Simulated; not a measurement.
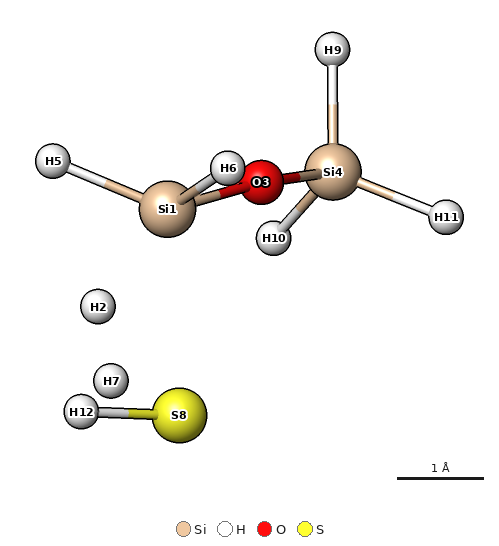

The structure as given in the input (ball-and-stick view, seen at a tilt; atoms are numbered from 1 in the order of the input). Bond lengths as drawn: H–S 1.33 Å, H–Si 1.45 to 1.47 Å and O–Si 1.60 to 1.63 Å.

## Geometry relaxation, with input and output: Si$_{2}$H$_{8}$SO (part 1 of 2)

The run: geometry relaxation of Si$_{2}$H$_{8}$SO. Method and program: RKS PBE0/def2-SVP.

The input holds or restrains some coordinates. It belongs to a series of runs on one base structure; here: pulled along the bonds that form and break, towards end B. Figures and captions count atoms from 1; the log counts them from 0 in places.

### The input
```yaml
crystal:
  periodic: [false, false, false]
  atoms:
    - { symbol: Si, position_ang: [0.6784, 0.5324, 0.7321] }
    - { symbol: H, position_ang: [0.7497, -1.3222, 0.4393] }
    - { symbol: O, position_ang: [-0.7774, 0.4945, 0.0628] }
    - { symbol: Si, position_ang: [-2.2084, 0.0388, -0.5682] }
    - { symbol: H, position_ang: [0.9763, 0.105, 2.0888] }
    - { symbol: H, position_ang: [0.9695, 1.9679, 0.6456] }
    - { symbol: H, position_ang: [1.4586, -1.3702, -0.2329] }
    - { symbol: S, position_ang: [2.4484, -0.0591, -0.9649] }
    - { symbol: H, position_ang: [-3.1963, 0.522, 0.3935] }
    - { symbol: H, position_ang: [-2.2223, -1.419, -0.6792] }
    - { symbol: H, position_ang: [-2.2778, 0.7011, -1.8646] }
    - { symbol: H, position_ang: [3.4014, -0.1911, -0.0523] }
basis:
  gaussian: { orbitals: def2-SVP }
hamiltonian:
  xc: pbe0
relax:
  f_tol: 0.15
  max_steps: 25
  restrain:
    - { distance: [0, 7], at: 2.16, k: 30.0 }
    - { distance: [6, 1], at: 0.62, k: 30.0 }
    - { distance: [0, 1], at: 2.72, k: 30.0 }
    - { distance: [6, 7], at: 2.66, k: 30.0 }
output:
  orbitals: {}
```

Machine: 2 threads of Arm Neoverse V2, 24 GiB of memory available, shared host.

Command:
```bash
dft run input.yaml --threads 2 --pin off --max-ram 3072MiB --backend cpu --events-out ev --progress --plain --runs-dir out
```

### The program's output
```
The last accepted step is kept in [file] (removed where the run ends without a failure and the disk answers)
Engine: dft, aarch64-unknown-linux-gnu
Functional definition: PBE0
  parameter a = 0.25
  parameter kappa = 0.804
  parameter beta = 0.06672455060314922
  exchange = (1 - a)*pbe_x(kappa = kappa, mu = beta*pi^2/3) + a*exact_x
  correlation = pbe_c(beta = beta)
1094 factors; integrals over basis functions are off by at most 6.4e-4 eV
mean field evaluation 1: about -28740.9553 eV, gradient 4.5e1 eV
mean field evaluation 2: about -28733.5236 eV, gradient 7.7e1 eV
mean field evaluation 4: about -28744.4862 eV, gradient 2.8e0 eV
mean field evaluation 8: about -28744.5088 eV, gradient 1.3e-2 eV
mean field -28744.50884779 eV, -1056.3412164284 hartree, gradient 4.9e-5 eV, S^2 0.000000; 0 other end points of the search recorded, 0 dependent functions left out
the calculation of the forces begins
reference -28744.50887788 eV, -1056.3412175344 hartree; 30, 30 occupied and 78, 78 virtual orbitals, 1094 factors
relax step   1: F+E_penalty+E_count = -28744.50884779 eV  Δ(F+E_penalty+E_count) = +0.000e0 eV  max|allowed force component| = 2.070e0 eV/Å  E_restraint = 25.63831365 eV  max|allowed force component, restraints' pulls added| = 2.659e1 eV/Å  Δτ_max = 0.0000 Å  (23 SCF iters, accepted)
  distance Si 0 - S 7 = 2.5224 Å
  distance H 6 - H 1 = 0.9781 Å
  distance Si 0 - H 1 = 1.8789 Å
  distance H 6 - S 7 = 1.7985 Å
these checks for a lower state are left out or cut short: starts, cluster_reference, orbital_swaps, neighbouring_geometries, increment
1094 factors; integrals over basis functions are off by at most 6.5e-4 eV
mean field evaluation 16: about -28745.3766 eV, gradient 1.1e0 eV
mean field -28745.38092115 eV, -1056.3732645334 hartree, gradient 4.0e-5 eV, S^2 0.000000; 0 other end points of the search recorded, 0 dependent functions left out
the calculation of the forces begins
reference -28745.38095082 eV, -1056.3732656236 hartree; 30, 30 occupied and 78, 78 virtual orbitals, 1094 factors
relax step   2: F+E_penalty+E_count = -28745.38092115 eV  Δ(F+E_penalty+E_count) = -8.721e-1 eV  max|allowed force component| = 2.530e0 eV/Å  E_restraint = 10.80259960 eV  max|allowed force component, restraints' pulls added| = 1.738e1 eV/Å  Δτ_max = 0.1949 Å  (29 SCF iters, accepted)
  distance Si 0 - S 7 = 2.4583 Å
  distance H 6 - H 1 = 0.7612 Å
  distance Si 0 - H 1 = 2.1660 Å
  distance H 6 - S 7 = 2.1083 Å
these checks for a lower state are left out or cut short: starts, cluster_reference, orbital_swaps, neighbouring_geometries, increment
1094 factors; integrals over basis functions are off by at most 6.8e-4 eV
mean field -28745.69967792 eV, -1056.3849786285 hartree, gradient 1.1e-5 eV, S^2 0.000000; 0 other end points of the search recorded, 0 dependent functions left out
the calculation of the forces begins
reference -28745.69970770 eV, -1056.3849797231 hartree; 30, 30 occupied and 78, 78 virtual orbitals, 1094 factors
relax step   3: F+E_penalty+E_count = -28745.69967792 eV  Δ(F+E_penalty+E_count) = -3.188e-1 eV  max|allowed force component| = 3.841e0 eV/Å  E_restraint = 2.38529786 eV  max|allowed force component, restraints' pulls added| = 8.899e0 eV/Å  Δτ_max = 0.1946 Å  (27 SCF iters, accepted)
  distance Si 0 - S 7 = 2.3228 Å
  distance H 6 - H 1 = 0.6610 Å
  distance Si 0 - H 1 = 2.4481 Å
  distance H 6 - S 7 = 2.4215 Å
these checks for a lower state are left out or cut short: starts, cluster_reference, orbital_swaps, neighbouring_geometries, increment
1094 factors; integrals over basis functions are off by at most 7.3e-4 eV
mean field evaluation 32: about -28746.3555 eV, gradient 5.4e-4 eV
mean field -28746.35552425 eV, -1056.4090805367 hartree, gradient 2.5e-5 eV, S^2 0.000000; 0 other end points of the search recorded, 0 dependent functions left out
the calculation of the forces begins
reference -28746.35555454 eV, -1056.4090816499 hartree; 30, 30 occupied and 78, 78 virtual orbitals, 1094 factors
relax step   4: F+E_penalty+E_count = -28746.35552425 eV  Δ(F+E_penalty+E_count) = -6.558e-1 eV  max|allowed force component| = 3.198e0 eV/Å  E_restraint = 0.10452104 eV  max|allowed force component, restraints' pulls added| = 2.196e0 eV/Å  Δτ_max = 0.1961 Å  (27 SCF iters, accepted)
  distance Si 0 - S 7 = 2.1864 Å
  distance H 6 - H 1 = 0.6700 Å
  distance Si 0 - H 1 = 2.6720 Å
  distance H 6 - S 7 = 2.6217 Å
these checks for a lower state are left out or cut short: starts, cluster_reference, orbital_swaps, neighbouring_geometries, increment
1094 factors; integrals over basis functions are off by at most 7.5e-4 eV
mean field -28746.64429645 eV, -1056.4196927193 hartree, gradient 1.1e-5 eV, S^2 0.000000; 0 other end points of the search recorded, 0 dependent functions left out
the calculation of the forces begins
reference -28746.64432665 eV, -1056.4196938292 hartree; 30, 30 occupied and 78, 78 virtual orbitals, 1094 factors
relax step   5: F+E_penalty+E_count = -28746.64429645 eV  Δ(F+E_penalty+E_count) = -2.888e-1 eV  max|allowed force component| = 2.119e0 eV/Å  E_restraint = 0.08777332 eV  max|allowed force component, restraints' pulls added| = 5.393e-1 eV/Å  Δτ_max = 0.1906 Å  (27 SCF iters, accepted)
  distance Si 0 - S 7 = 2.1615 Å
  distance H 6 - H 1 = 0.6943 Å
  distance Si 0 - H 1 = 2.7360 Å
  distance H 6 - S 7 = 2.6683 Å
these checks for a lower state are left out or cut short: starts, cluster_reference, orbital_swaps, neighbouring_geometries, increment
1094 factors; integrals over basis functions are off by at most 7.4e-4 eV
mean field -28746.73423408 eV, -1056.4229978661 hartree, gradient 3.7e-5 eV, S^2 0.000000; 0 other end points of the search recorded, 0 dependent functions left out
the calculation of the forces begins
reference -28746.73426402 eV, -1056.4229989663 hartree; 30, 30 occupied and 78, 78 virtual orbitals, 1094 factors
relax step   6: F+E_penalty+E_count = -28746.73423408 eV  Δ(F+E_penalty+E_count) = -8.994e-2 eV  max|allowed force component| = 7.839e-1 eV/Å  E_restraint = 0.20316735 eV  max|allowed force component, restraints' pulls added| = 2.048e0 eV/Å  Δτ_max = 0.1904 Å  (23 SCF iters, rejected (line search))
  distance Si 0 - S 7 = 2.1585 Å
  distance H 6 - H 1 = 0.7358 Å
  distance Si 0 - H 1 = 2.7295 Å
  distance H 6 - S 7 = 2.6672 Å
these checks for a lower state are left out or cut short: starts, cluster_reference, orbital_swaps, neighbouring_geometries, increment
1094 factors; integrals over basis functions are off by at most 7.4e-4 eV
mean field -28746.69224200 eV, -1056.4214546856 hartree, gradient 3.9e-5 eV, S^2 0.000000; 0 other end points of the search recorded, 0 dependent functions left out
the calculation of the forces begins
reference -28746.69227202 eV, -1056.4214557891 hartree; 30, 30 occupied and 78, 78 virtual orbitals, 1094 factors
relax step   7: F+E_penalty+E_count = -28746.69224200 eV  Δ(F+E_penalty+E_count) = -4.795e-2 eV  max|allowed force component| = 2.028e0 eV/Å  E_restraint = 0.10255745 eV  max|allowed force component, restraints' pulls added| = 1.995e-1 eV/Å  Δτ_max = 0.0952 Å  (23 SCF iters, accepted)
  distance Si 0 - S 7 = 2.1597 Å
  distance H 6 - H 1 = 0.7015 Å
  distance Si 0 - H 1 = 2.7318 Å
  distance H 6 - S 7 = 2.6670 Å
these checks for a lower state are left out or cut short: starts, cluster_reference, orbital_swaps, neighbouring_geometries, increment
1094 factors; integrals over basis functions are off by at most 7.4e-4 eV
mean field -28746.70104296 eV, -1056.4217781148 hartree, gradient 4.8e-5 eV, S^2 0.000000; 0 other end points of the search recorded, 0 dependent functions left out
the calculation of the forces begins
reference -28746.70107292 eV, -1056.4217792160 hartree; 30, 30 occupied and 78, 78 virtual orbitals, 1094 factors
relax step   8: F+E_penalty+E_count = -28746.70104296 eV  Δ(F+E_penalty+E_count) = -8.801e-3 eV  max|allowed force component| = 1.894e0 eV/Å  E_restraint = 0.10509916 eV  max|allowed force component, restraints' pulls added| = 3.624e-2 eV/Å  Δτ_max = 0.1000 Å  (23 SCF iters, accepted)
  distance Si 0 - S 7 = 2.1583 Å
  distance H 6 - H 1 = 0.7029 Å
  distance Si 0 - H 1 = 2.7287 Å
  distance H 6 - S 7 = 2.6672 Å
1094 factors; integrals over basis functions are off by at most 7.4e-4 eV
mean field evaluation 64: about -28746.7010 eV, gradient 3.3e-1 eV
```

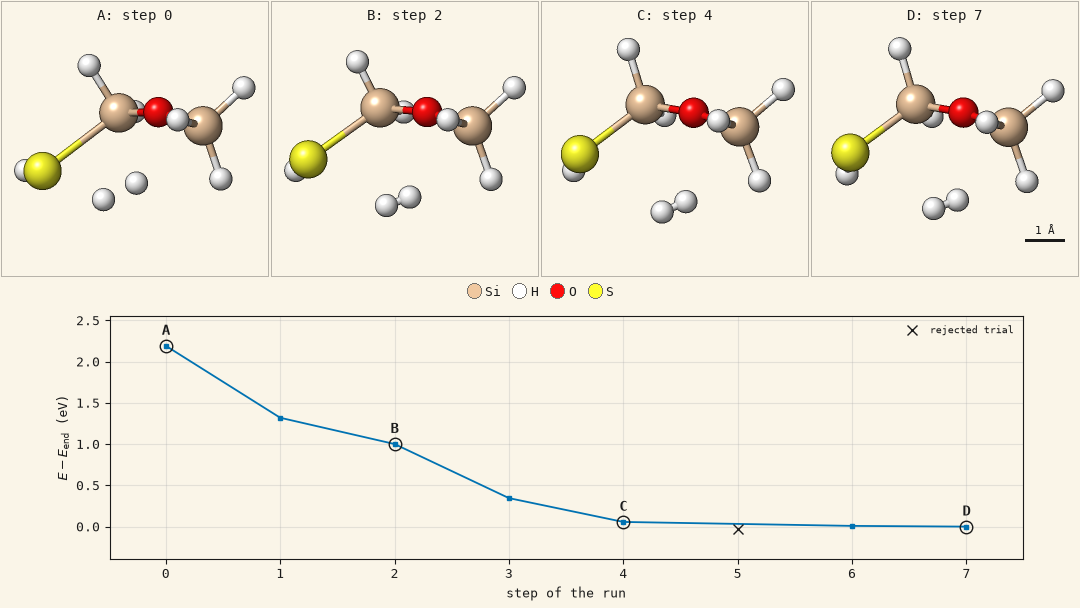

Frames of the restrained relaxation (ball-and-stick view, seen at a tilt) above the curves, on which the letters mark them (the first geometry is step 0 here and step 1 in the log).

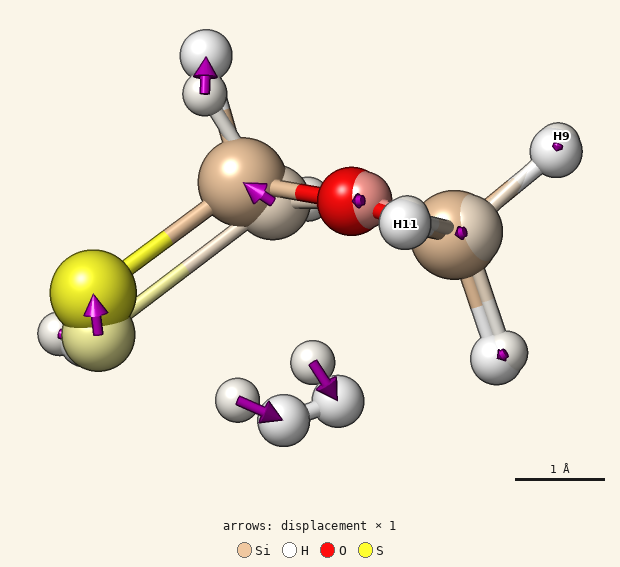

Start (faint) and end (solid) with the displacements as pink arrows, at true length (ball-and-stick view, seen at a tilt). The two geometries are laid on each other by the best rigid fit. Over 7 geometry steps the energy falls by 2.192 eV. Largest force component: 2.1 eV/Å at the start, 1.9 eV/Å at the end. The line search rejected the trial step at point 5 (counted from 0) and went back. H7 moves most after the best rigid fit: 0.57 Å. Largest moves by element: H 0.57 Å, S 0.49 Å, Si 0.42 Å, O 0.15 Å. Distances before and after: Si1–S8 2.522 → 2.158 Å, H2–H7 0.978 → 0.703 Å, Si1–O3 1.603 → 1.639 Å, Si1–H5 1.453 → 1.489 Å. New bonds form: H2–H7 (0.98 → 0.70 Å). Among the angles that change: H6–Si1–S8 92.9° → 108.9°, O3–Si1–H5 124.7° → 111.6°, Si1–O3–Si4 165.1° → 173.7°. (Atoms are counted from 1 in the order of the input.)

Run time: the PBE0/def2-SVP relaxation behind this (12 atoms in its input) took 22 s of wall time on 2 threads of Arm Neoverse V2. The machine was shared, so the time is rough. The program was a development build.
